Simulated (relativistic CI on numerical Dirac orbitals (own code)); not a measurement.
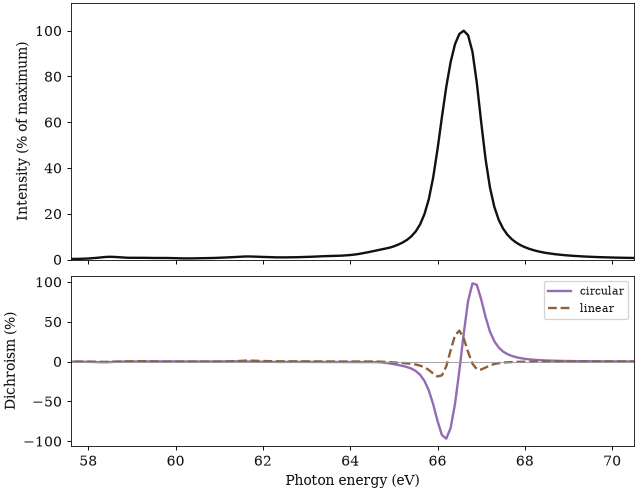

M₂,₃ X-ray absorption of Co⁴⁺, [Ar] 3d⁵, in a field of Td symmetry with 10Dq = −13,050 cm⁻¹. Multiplet model: relativistic Dirac–Coulomb–Breit theory, one configuration a step, Slater integrals scaled by 0.9, 300 K, Voigt broadening (Lorentzian 0.48 eV, Gaussian 0.3 eV full widths), computed with a radial Dirac CI code. Dichroism is for the ground state at zero temperature, magnetised by an exchange field of 10 meV on Sz (linear: z less the mean of x and y).

What does the spectrum show?

The main maxima lie at 66.6 eV (100), heights in % of the largest; the centroid is at 66.4 eV. The ground state has S = 2.50. The circular dichroism (Δm = −1 less Δm = +1) is largest at 66.8 eV, 98 % of the isotropic maximum. The magnetised ground state has ⟨Lz⟩ = 0.00 and ⟨Sz⟩ = −2.50.

Limits of the model: free-ion energies, so absolute edge positions are off by a few eV from solids; core and valence shell share one n, so the strongest features autoionise and are far broader and can lie several eV off in experiment.
